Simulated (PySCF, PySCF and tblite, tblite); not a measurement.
# C6H12O2: conformers and averaged spectra

Which conformers does C6H12O2 (`CO[C@H]1CCCOC1`) populate, and what do their averaged NMR parameters look like?

Computed with tblite 0.8.0 (tight binding) and PySCF 2.14.0 (DFT, with response routines of our own); each step states its level. Atoms count from 0 throughout.

## Step 1: The molecule as given

20 atoms, charge 0, multiplicity 1; geometry from: MMFF94s geometry.

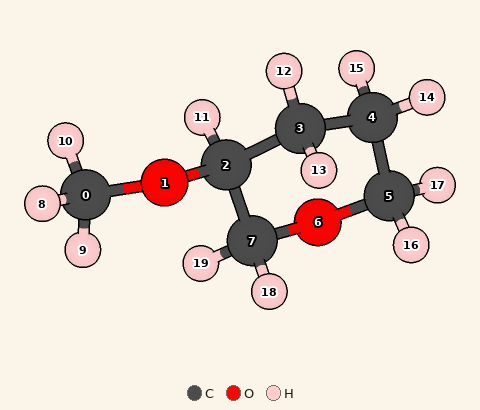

The starting geometry (carbon dark grey, oxygen red, hydrogen pink), atoms numbered.

## Step 2: GFN2-xTB relaxation, conformer 1

The job: settings as JSON, then the geometry in Å.

```
{"job": {"xc": "GFN2-xTB", "basis": "xTB", "kind": "relax"}, "charge": 0, "multiplicity": 1}
C     -2.888100    -0.336800    -0.030400
O     -1.844100     0.368000     0.605500
C     -0.556000     0.149500     0.003900
C      0.376200     1.256700     0.497800
C      1.803400     1.004600     0.040400
C      2.244200    -0.410300     0.371500
O      1.350200    -1.364500    -0.187000
C      0.032000    -1.218400     0.341300
H     -3.830800    -0.053800     0.454900
H     -2.776600    -1.416100     0.078400
H     -2.957400    -0.059600    -1.088300
H     -0.655600     0.259300    -1.087000
H      0.019500     2.232600     0.178800
H      0.353800     1.282400     1.600800
H      2.480800     1.746200     0.485000
H      1.838600     1.144600    -1.042400
H      2.315400    -0.554500     1.461700
H      3.240500    -0.605500    -0.046300
H      0.028500    -1.398000     1.425600
H     -0.579700    -2.015700    -0.097400
```

Started as:

```sh
> OMP_NUM_THREADS=1 python ens_run.py task.json out
```

This one command runs the whole study; its stages follow in the order run.

What it wrote:

```text
step      E/eV     max force
  0    -737.35259    0.955
  1    -737.38659    0.280
  2    -737.39662    0.278
  3    -737.41092    0.320
  4    -737.41755    0.236
  5    -737.42081    0.114
  6    -737.42258    0.121
  7    -737.42396    0.095
  8    -737.42475    0.065
  9    -737.42525    0.061
 10    -737.42576    0.084
 11    -737.42636    0.083
 12    -737.42685    0.059
 13    -737.42714    0.041
 14    -737.42732    0.043
 15    -737.42750    0.044
 16    -737.42770    0.041
 17    -737.42788    0.027
 18    -737.42788    0.027
 19    -737.42795    0.021
 20    -737.42810    0.018
 21    -737.42814    0.019
 22    -737.42824    0.020
 23    -737.42831    0.021
 24    -737.42840    0.017
 25    -737.42847    0.018
 26    -737.42853    0.018
 27    -737.42858    0.016
 28    -737.42863    0.017
 29    -737.42869    0.019
 30    -737.42875    0.016
 31    -737.42880    0.016
 32    -737.42885    0.015
 33    -737.42891    0.017
 34    -737.42897    0.018
 35    -737.42901    0.014
 36    -737.42903    0.013
 37    -737.42906    0.015
 38    -737.42908    0.013
 39    -737.42910    0.009
 40    -737.42911    0.012
 41    -737.42913    0.012
 42    -737.42915    0.013
 43    -737.42918    0.013
 44    -737.42922    0.013
 45    -737.42925    0.014
 46    -737.42929    0.014
 47    -737.42933    0.014
 48    -737.42936    0.009
 49    -737.42937    0.008
 50    -737.42938    0.008
 51    -737.42939    0.007
 52    -737.42939    0.007
 53    -737.42940    0.008
 54    -737.42941    0.007
 55    -737.42942    0.007
 56    -737.42943    0.008
 57    -737.42944    0.007
 58    -737.42945    0.007
 59    -737.42945    0.007
 60    -737.42946    0.008
 61    -737.42947    0.008
 62    -737.42948    0.008
 63    -737.42949    0.007
 64    -737.42949    0.006
 65    -737.42950    0.007
 66    -737.42951    0.009
 67    -737.42952    0.007
 68    -737.42953    0.007
 69    -737.42953    0.006
 70    -737.42954    0.004
```

The energy fell by 0.077 eV, and the atoms moved 0.05 Å (root mean square).

GFN2-xTB relaxation, conformer 2:

The job: settings as JSON, then the geometry in Å.

```
{"job": {"xc": "GFN2-xTB", "basis": "xTB", "kind": "relax"}, "charge": 0, "multiplicity": 1}
C      2.859600    -0.224800     0.115400
O      1.765900     0.646500     0.433000
C      0.579400     0.343300    -0.273000
C     -0.138800    -0.874400     0.295400
C     -1.530200    -1.050400    -0.290500
C     -2.327600     0.246300    -0.201500
O     -1.613900     1.319700    -0.827900
C     -0.352900     1.569100    -0.183600
H      3.743600     0.122200     0.653200
H      3.056300    -0.191500    -0.952800
H      2.638700    -1.249200     0.430000
H      0.795300     0.164200    -1.333600
H      0.445800    -1.786600     0.133900
H     -0.207800    -0.783200     1.391900
H     -2.067700    -1.853200     0.205200
H     -1.423800    -1.322700    -1.342100
H     -2.532200     0.511400     0.848100
H     -3.283800     0.130800    -0.713000
H     -0.524700     1.869600     0.860200
H      0.113700     2.423500    -0.678400
```

What it wrote:

```text
step      E/eV     max force
  0    -737.32235    1.051
  1    -737.36158    0.344
  2    -737.37438    0.344
  3    -737.38842    0.292
  4    -737.39886    0.229
  5    -737.40326    0.144
  6    -737.40557    0.127
  7    -737.40758    0.122
  8    -737.40921    0.104
  9    -737.41033    0.075
 10    -737.41132    0.096
 11    -737.41253    0.102
 12    -737.41384    0.093
 13    -737.41484    0.071
 14    -737.41546    0.064
 15    -737.41592    0.053
 16    -737.41635    0.061
 17    -737.41676    0.046
 18    -737.41713    0.044
 19    -737.41744    0.042
 20    -737.41769    0.035
 21    -737.41769    0.035
 22    -737.41781    0.032
 23    -737.41799    0.025
 24    -737.41809    0.031
 25    -737.41823    0.030
 26    -737.41833    0.023
 27    -737.41843    0.028
 28    -737.41853    0.028
 29    -737.41863    0.022
 30    -737.41871    0.017
 31    -737.41878    0.022
 32    -737.41886    0.023
 33    -737.41893    0.021
 34    -737.41900    0.017
 35    -737.41906    0.017
 36    -737.41912    0.019
 37    -737.41921    0.022
 38    -737.41931    0.026
 39    -737.41941    0.022
 40    -737.41950    0.022
 41    -737.41957    0.019
 42    -737.41964    0.019
 43    -737.41969    0.016
 44    -737.41972    0.010
 45    -737.41974    0.008
 46    -737.41975    0.007
 47    -737.41975    0.007
 48    -737.41976    0.006
 49    -737.41977    0.007
 50    -737.41978    0.007
 51    -737.41979    0.006
 52    -737.41980    0.010
 53    -737.41982    0.009
 54    -737.41983    0.011
 55    -737.41985    0.009
 56    -737.41987    0.010
 57    -737.41988    0.009
 58    -737.41989    0.008
 59    -737.41991    0.009
 60    -737.41992    0.009
 61    -737.41993    0.009
 62    -737.41995    0.006
 63    -737.41995    0.006
 64    -737.41996    0.006
 65    -737.41997    0.008
 66    -737.41998    0.009
 67    -737.41999    0.008
 68    -737.41999    0.007
 69    -737.42000    0.009
 70    -737.42001    0.009
 71    -737.42002    0.008
 72    -737.42003    0.006
 73    -737.42003    0.006
 74    -737.42003    0.006
 75    -737.42004    0.006
 76    -737.42004    0.005
 77    -737.42005    0.003
```

The energy fell by 0.098 eV, and the atoms moved 0.07 Å (root mean square).

## Step 3: GFN2-xTB relaxation, conformer 3

The job: settings as JSON, then the geometry in Å.

```
{"job": {"xc": "GFN2-xTB", "basis": "xTB", "kind": "relax"}, "charge": 0, "multiplicity": 1}
C      2.631500     0.176900     0.136500
O      1.758300     0.853300    -0.781200
C      0.368000     0.688100    -0.555000
C     -0.134800    -0.703900    -0.935900
C     -1.637800    -0.829400    -0.683200
C     -2.004200    -0.370400     0.714600
O     -1.548900     0.968600     0.947300
C     -0.121500     1.086900     0.848700
H      2.428400    -0.896800     0.169900
H      2.540400     0.611500     1.142400
H      3.648600     0.319900    -0.208300
H     -0.122400     1.379600    -1.263900
H      0.104400    -0.932200    -1.962700
H      0.384700    -1.472200    -0.331400
H     -1.970800    -1.850300    -0.850100
H     -2.159100    -0.193200    -1.407800
H     -1.569400    -1.032500     1.478400
H     -3.087700    -0.387000     0.843400
H      0.334800     0.471300     1.631200
H      0.152300     2.122300     1.064300
```

What it wrote:

```text
step      E/eV     max force
  0    -737.26828    1.255
  1    -737.31169    0.355
  2    -737.32539    0.348
  3    -737.34677    0.301
  4    -737.35652    0.216
  5    -737.36133    0.133
  6    -737.36359    0.113
  7    -737.36544    0.104
  8    -737.36654    0.067
  9    -737.36735    0.075
 10    -737.36816    0.095
 11    -737.36913    0.114
 12    -737.37008    0.098
 13    -737.37080    0.059
 14    -737.37129    0.057
 15    -737.37171    0.052
 16    -737.37214    0.057
 17    -737.37263    0.054
 18    -737.37316    0.044
 19    -737.37367    0.050
 20    -737.37412    0.063
 21    -737.37451    0.049
 22    -737.37491    0.056
 23    -737.37541    0.056
 24    -737.37603    0.060
 25    -737.37663    0.059
 26    -737.37702    0.046
 27    -737.37726    0.040
 28    -737.37726    0.040
 29    -737.37738    0.037
 30    -737.37785    0.040
 31    -737.37799    0.038
 32    -737.37825    0.027
 33    -737.37840    0.027
 34    -737.37855    0.027
 35    -737.37867    0.028
 36    -737.37881    0.027
 37    -737.37895    0.025
 38    -737.37906    0.025
 39    -737.37915    0.021
 40    -737.37923    0.024
 41    -737.37932    0.024
 42    -737.37941    0.027
 43    -737.37949    0.023
 44    -737.37956    0.021
 45    -737.37963    0.018
 46    -737.37971    0.020
 47    -737.37979    0.022
 48    -737.37987    0.023
 49    -737.37996    0.022
 50    -737.38006    0.023
 51    -737.38018    0.022
 52    -737.38030    0.024
 53    -737.38041    0.021
 54    -737.38049    0.019
 55    -737.38057    0.021
 56    -737.38063    0.019
 57    -737.38068    0.014
 58    -737.38072    0.013
 59    -737.38075    0.013
 60    -737.38077    0.013
 61    -737.38080    0.011
 62    -737.38082    0.008
 63    -737.38083    0.008
 64    -737.38084    0.007
 65    -737.38086    0.009
 66    -737.38087    0.009
 67    -737.38088    0.008
 68    -737.38089    0.008
 69    -737.38089    0.006
 70    -737.38090    0.007
 71    -737.38091    0.009
 72    -737.38092    0.010
 73    -737.38093    0.009
 74    -737.38094    0.009
 75    -737.38094    0.008
 76    -737.38096    0.009
 77    -737.38097    0.011
 78    -737.38097    0.009
 79    -737.38098    0.010
 80    -737.38100    0.014
 81    -737.38102    0.018
 82    -737.38105    0.020
 83    -737.38108    0.017
 84    -737.38111    0.015
 85    -737.38115    0.018
 86    -737.38120    0.019
 87    -737.38125    0.016
 88    -737.38130    0.019
 89    -737.38135    0.017
 90    -737.38140    0.018
 91    -737.38143    0.016
 92    -737.38147    0.014
 93    -737.38150    0.017
 94    -737.38153    0.015
 95    -737.38155    0.011
 96    -737.38156    0.008
 97    -737.38158    0.013
 98    -737.38160    0.014
 99    -737.38163    0.012
100    -737.38165    0.009
101    -737.38166    0.006
102    -737.38167    0.006
103    -737.38168    0.006
104    -737.38168    0.005
105    -737.38168    0.005
106    -737.38169    0.004
107    -737.38169    0.004
108    -737.38170    0.005
109    -737.38170    0.005
110    -737.38171    0.005
111    -737.38172    0.007
112    -737.38173    0.008
113    -737.38174    0.004
114    -737.38174    0.005
115    -737.38175    0.004
116    -737.38175    0.004
```

Gain 0.113 eV; displacement 0.12 Å root mean square.

**GFN2-xTB relaxation, conformer 4**

The job: settings as JSON, then the geometry in Å.

```
{"job": {"xc": "GFN2-xTB", "basis": "xTB", "kind": "relax"}, "charge": 0, "multiplicity": 1}
C      2.649500    -0.408000    -0.376700
O      1.360100     0.044500    -0.820300
C      0.571500     0.616600     0.231600
C     -0.661700     1.246200    -0.462900
C     -1.611400     0.152800    -0.953900
C     -1.954300    -0.829200     0.148200
O     -0.769200    -1.393600     0.713700
C      0.102200    -0.399700     1.281800
H      3.170100     0.379800     0.174000
H      3.226500    -0.663100    -1.255800
H      2.547700    -1.305000     0.238700
H      1.138000     1.412900     0.713100
H     -1.198500     1.880300     0.269600
H     -0.347600     1.866700    -1.300100
H     -1.131100    -0.376500    -1.783200
H     -2.527700     0.609600    -1.344900
H     -2.554200    -1.644600    -0.245400
H     -2.533700    -0.349300     0.942800
H      0.944600    -0.930700     1.723700
H     -0.425900     0.100800     2.103200
```

What it wrote:

```text
step      E/eV     max force
  0    -737.24895    1.119
  1    -737.30708    0.320
  2    -737.31826    0.311
  3    -737.33010    0.244
  4    -737.34132    0.259
  5    -737.34694    0.141
  6    -737.34925    0.100
  7    -737.35028    0.080
  8    -737.35085    0.048
  9    -737.35119    0.042
 10    -737.35150    0.047
 11    -737.35190    0.055
 12    -737.35239    0.061
 13    -737.35284    0.046
 14    -737.35323    0.053
 15    -737.35364    0.055
 16    -737.35413    0.054
 17    -737.35466    0.065
 18    -737.35508    0.054
 19    -737.35542    0.037
 20    -737.35542    0.037
 21    -737.35558    0.034
 22    -737.35594    0.025
 23    -737.35603    0.026
 24    -737.35624    0.030
 25    -737.35638    0.029
 26    -737.35654    0.030
 27    -737.35663    0.026
 28    -737.35670    0.019
 29    -737.35677    0.018
 30    -737.35683    0.019
 31    -737.35690    0.019
 32    -737.35698    0.021
 33    -737.35708    0.021
 34    -737.35718    0.020
 35    -737.35727    0.020
 36    -737.35734    0.018
 37    -737.35741    0.017
 38    -737.35749    0.018
 39    -737.35755    0.013
 40    -737.35759    0.013
 41    -737.35761    0.016
 42    -737.35763    0.014
 43    -737.35765    0.010
 44    -737.35767    0.008
 45    -737.35768    0.006
 46    -737.35769    0.007
 47    -737.35770    0.008
 48    -737.35771    0.008
 49    -737.35771    0.006
 50    -737.35772    0.005
 51    -737.35772    0.004
 52    -737.35773    0.004
```

Relaxing gained 0.109 eV and moved the atoms by 0.06 Å on average (rms).

## Step 4: GFN2-xTB relaxation, conformer 5

The job: settings as JSON, then the geometry in Å.

```
{"job": {"xc": "GFN2-xTB", "basis": "xTB", "kind": "relax"}, "charge": 0, "multiplicity": 1}
C      2.594800     0.553300    -0.446300
O      1.304100     0.099200    -0.871000
C      0.605900    -0.626800     0.160300
C     -0.097600     0.353300     1.110500
C     -1.254600     1.065200     0.439400
C     -2.203900     0.062200    -0.214200
O     -1.507300    -0.765500    -1.142700
C     -0.445300    -1.513400    -0.523200
H      2.505300     1.275200     0.371300
H      3.057700     1.052800    -1.290500
H      3.214400    -0.285800    -0.142000
H      1.296000    -1.268400     0.703200
H     -0.491400    -0.215600     1.986600
H      0.607300     1.088500     1.509900
H     -0.854000     1.742900    -0.337400
H     -1.797700     1.687000     1.167500
H     -2.984900     0.594300    -0.755700
H     -2.687800    -0.569900     0.543900
H      0.020300    -2.101300    -1.316600
H     -0.886600    -2.216500     0.198600
```

What it wrote:

```text
step      E/eV     max force
  0    -737.21461    1.222
  1    -737.28116    0.352
  2    -737.29155    0.313
  3    -737.30370    0.243
  4    -737.31388    0.275
  5    -737.31891    0.163
  6    -737.32099    0.097
  7    -737.32206    0.067
  8    -737.32262    0.060
  9    -737.32296    0.041
 10    -737.32327    0.045
 11    -737.32360    0.048
 12    -737.32398    0.063
 13    -737.32442    0.067
 14    -737.32488    0.058
 15    -737.32535    0.051
 16    -737.32579    0.048
 17    -737.32622    0.053
 18    -737.32666    0.051
 19    -737.32706    0.055
 20    -737.32732    0.038
 21    -737.32732    0.038
 22    -737.32740    0.019
 23    -737.32752    0.017
 24    -737.32757    0.021
 25    -737.32764    0.018
 26    -737.32770    0.016
 27    -737.32774    0.015
 28    -737.32778    0.015
 29    -737.32781    0.016
 30    -737.32785    0.015
 31    -737.32789    0.017
 32    -737.32793    0.014
 33    -737.32797    0.013
 34    -737.32800    0.011
 35    -737.32804    0.017
 36    -737.32809    0.017
 37    -737.32813    0.015
 38    -737.32815    0.014
 39    -737.32817    0.013
 40    -737.32819    0.012
 41    -737.32822    0.013
 42    -737.32824    0.011
 43    -737.32827    0.015
 44    -737.32830    0.016
 45    -737.32834    0.015
 46    -737.32839    0.016
 47    -737.32845    0.017
 48    -737.32851    0.018
 49    -737.32857    0.019
 50    -737.32864    0.018
 51    -737.32870    0.017
 52    -737.32874    0.015
 53    -737.32877    0.013
 54    -737.32879    0.011
 55    -737.32882    0.011
 56    -737.32884    0.015
 57    -737.32888    0.017
 58    -737.32892    0.018
 59    -737.32897    0.019
 60    -737.32903    0.021
 61    -737.32910    0.021
 62    -737.32916    0.020
 63    -737.32922    0.016
 64    -737.32927    0.014
 65    -737.32932    0.014
 66    -737.32935    0.014
 67    -737.32938    0.013
 68    -737.32941    0.012
 69    -737.32944    0.013
 70    -737.32947    0.010
 71    -737.32949    0.010
 72    -737.32951    0.007
 73    -737.32952    0.006
 74    -737.32953    0.006
 75    -737.32953    0.005
 76    -737.32954    0.005
 77    -737.32954    0.006
 78    -737.32955    0.006
 79    -737.32956    0.006
 80    -737.32956    0.005
 81    -737.32957    0.005
 82    -737.32957    0.004
 83    -737.32958    0.004
 84    -737.32958    0.004
 85    -737.32958    0.004
 86    -737.32959    0.004
 87    -737.32959    0.004
```

The energy fell by 0.115 eV, and the atoms moved 0.08 Å (root mean square).

## Step 5: DFT optimisation, start 1: PBE0-D3(BJ)/def2-SVP

The job: settings as JSON, then the geometry in Å.

```
{"job": {"kind": "geom", "xc": "PBE0", "basis": "def2-SVP", "d3": "d3bj", "grid": 1, "maxiter": 40}, "charge": 0, "multiplicity": 1}
C     -2.883263    -0.331039    -0.041302
O     -1.829182     0.353351     0.587348
C     -0.556817     0.158466     0.005171
C      0.372502     1.247967     0.544223
C      1.787346     1.020359     0.019218
C      2.231892    -0.401352     0.360740
O      1.344501    -1.363665    -0.164384
C      0.042651    -1.219158     0.348125
H     -3.798059     0.028698     0.426342
H     -2.812134    -1.415293     0.096376
H     -2.913144    -0.111806    -1.115592
H     -0.627532     0.244208    -1.092393
H     -0.004341     2.227283     0.247704
H      0.358363     1.197300     1.634756
H      2.479633     1.738693     0.459354
H      1.799906     1.144193    -1.065473
H      2.298686    -0.515493     1.454260
H      3.204750    -0.627300    -0.080460
H      0.039957    -1.338891     1.443128
H     -0.540865    -2.025841    -0.100272
```

What it wrote:

```text
step      E/eV     max force
  0    -10492.04607   0.8275
  1    -10492.08711   0.2321
  2    -10492.08734   0.0950
  3    -10492.08871   0.0650
  4    -10492.08904   0.1354
  5    -10492.08947   0.0194
```

Run time: 66 s. Hardware: 1 thread of Arm Neoverse V2, shared host; peak memory 0.72 GiB.

Gain 0.043 eV; displacement 0.03 Å root mean square.

## Step 6: DFT optimisation, start 2: PBE0-D3(BJ)/def2-SVP

The job: settings as JSON, then the geometry in Å.

```
{"job": {"kind": "geom", "xc": "PBE0", "basis": "def2-SVP", "d3": "d3bj", "grid": 1, "maxiter": 40}, "charge": 0, "multiplicity": 1}
C      2.850413    -0.199988     0.102315
O      1.764251     0.642421     0.395321
C      0.563111     0.313135    -0.272443
C     -0.157652    -0.898188     0.336077
C     -1.527436    -1.050989    -0.321411
C     -2.302504     0.260983    -0.205317
O     -1.595506     1.334027    -0.786295
C     -0.352722     1.541495    -0.165074
H      3.717024     0.242244     0.590188
H      3.028904    -0.254211    -0.978658
H      2.701592    -1.214752     0.487523
H      0.768249     0.114142    -1.337691
H      0.431015    -1.806373     0.193767
H     -0.271413    -0.728012     1.409473
H     -2.091351    -1.855199     0.152805
H     -1.399107    -1.292969    -1.378399
H     -2.504723     0.478975     0.855350
H     -3.250691     0.206605    -0.744234
H     -0.482831     1.781181     0.900750
H      0.106229     2.396154    -0.664264
```

What it wrote:

```text
step      E/eV     max force
  0    -10492.05435   0.8658
  1    -10492.09463   0.1651
  2    -10492.09607   0.0128
```

It took 33 s on 1 thread of Arm Neoverse V2, shared host; peak memory 0.72 GiB.

Relaxing gained 0.042 eV and moved the atoms by 0.02 Å on average (rms).

## Step 7: DFT optimisation, start 3: PBE0-D3(BJ)/def2-SVP

The job: settings as JSON, then the geometry in Å.

```
{"job": {"kind": "geom", "xc": "PBE0", "basis": "def2-SVP", "d3": "d3bj", "grid": 1, "maxiter": 40}, "charge": 0, "multiplicity": 1}
C      2.641082     0.196692     0.062649
O      1.729382     0.913170    -0.736900
C      0.351971     0.674007    -0.532381
C     -0.104751    -0.758676    -0.838748
C     -1.624869    -0.817981    -0.699792
C     -2.028789    -0.320119     0.688577
O     -1.551988     0.982671     0.941895
C     -0.147648     1.050755     0.874808
H      2.548959    -0.885376    -0.073872
H      2.536543     0.437459     1.125244
H      3.627559     0.510887    -0.274444
H     -0.127738     1.353713    -1.247485
H      0.206831    -1.040872    -1.845756
H      0.349510    -1.454248    -0.128619
H     -1.984229    -1.838068    -0.841753
H     -2.085858    -0.178767    -1.454680
H     -1.642555    -1.011840     1.454997
H     -3.114630    -0.259396     0.783755
H      0.292063     0.375780     1.626061
H      0.124005     2.080888     1.113409
```

What it wrote:

```text
step      E/eV     max force
  0    -10491.93303   0.8799
  1    -10491.97896   0.1895
  2    -10491.98070   0.0150
```

It took 34 s on 1 thread of Arm Neoverse V2, shared host; peak memory 0.73 GiB.

Gain 0.048 eV; displacement 0.05 Å root mean square.

(Part 1 of 4 ends here.)
